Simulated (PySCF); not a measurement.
## Electronic structure of CH$_{11}$Al$_{3}$N$_{4}$ (SMILES N#[C][AlH-]1[NH2+][AlH2-][NH2+][AlH2-][NH2+]1) in real space

```xyz
19

N     0.3529    1.2527    1.3761
Al    1.6926   -0.1241    0.9179
N     0.5758   -1.5441    0.1785
Al   -0.0491   -1.1985   -1.6468
N    -0.4465    0.7389   -1.4992
Al   -1.1673    1.3602    0.1805
C    -2.2386   -0.1320    0.9054
N    -2.7061   -1.0715    1.4060
H     0.8507    2.1453    1.4343
H     0.0009    1.0873    2.3236
H     2.4178   -0.6118    2.2514
H     2.5027    0.5361   -0.2956
H     1.1359   -2.4012    0.1600
H    -0.2234   -1.7650    0.7833
H    -1.4360   -1.9235   -1.9381
H     1.2083   -1.3738   -2.6140
H     0.4163    1.2464   -1.7212
H    -1.0921    0.9746   -2.2582
H    -1.8161    2.8022    0.0838
```

Geometry: PBE0-D3(BJ)/def2-SVP.

All numbers below come from PBE0/pcSseg-1, SCF density, gas phase, non-relativistic in PySCF.

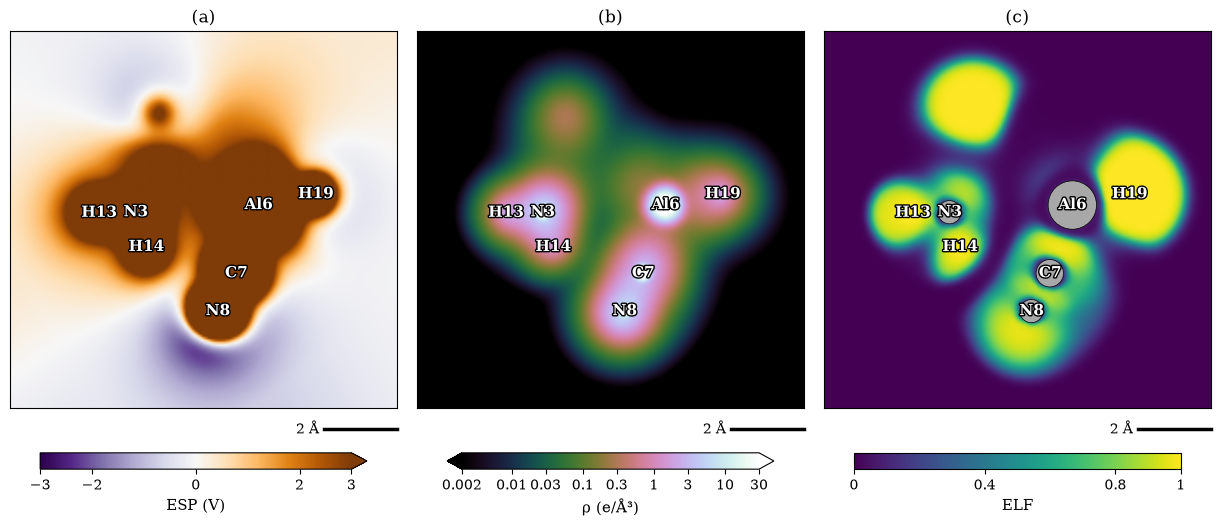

Figure 1. (a) electrostatic potential; (b) electron density; (c) electron localisation function on the plane of atoms C7, Al6 and H19. Grey discs cover the atomic cores in the ELF map.

**Read the bonding off the picture.**

The section cuts through N, Al, C and H sites.
C–N (1.16 Å): ρ is about 3.5 e/Å³ halfway; the ELF peaks at about 0.85 between the atoms; a short, multiple covalent bond.
C–Al (1.97 Å): ρ is about 0.63 e/Å³ halfway; the ELF peaks at about 1 between the atoms; a polar covalent bond.
N–H (1.02 Å): ρ is about 2.7 e/Å³ halfway; the ELF climbs to about 1 towards the hydrogen, as it does in any bond to H: an ordinary covalent bond to hydrogen.
Al–H (1.58 Å): ρ is about 0.55 e/Å³ halfway; the ELF climbs to about 1 towards the hydrogen.
The ELF also peaks beside N8, away from the bonds: lone-pair regions.
In this plane, outside the dense part of the molecule, the potential is most negative (−2.2 V) near N8.

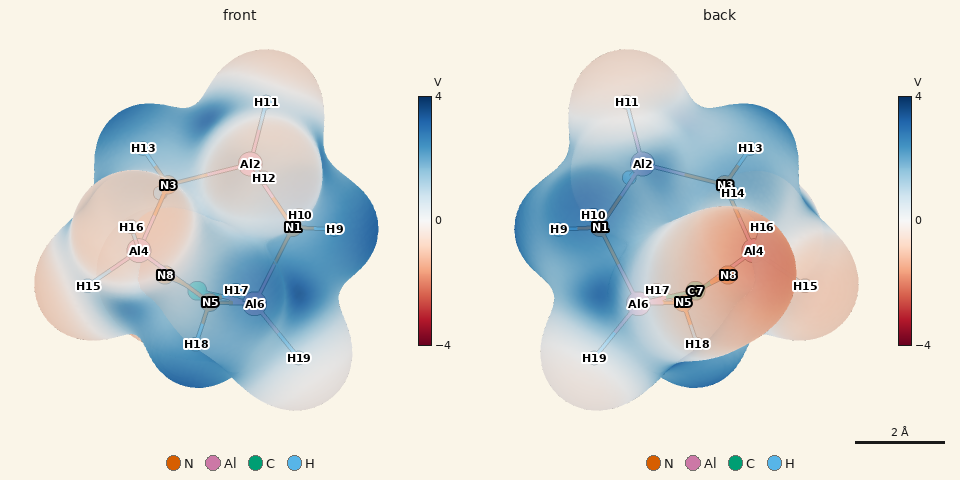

Figure 2. The molecular electrostatic potential painted on the density surface at 0.004 e/bohr³, seen from the front and from behind; red is negative and blue positive.

**Describe the electrostatic potential map.**

The most negative region (about −2.0 V) lies over N8, the most positive (about +3.2 V) over Al6 and H9. N8 is a likely acceptor of a hydrogen bond.

**What dipole moment does the calculation give?**

Its dipole moment is 3.85 D.

Cost: the PBE0/pcSseg-1 NMR shielding run behind this (19 atoms in its input) took 34 s of wall time on one thread of AMD EPYC 9R45, with a peak memory of 1 GiB. The host was shared, so the time is rough.
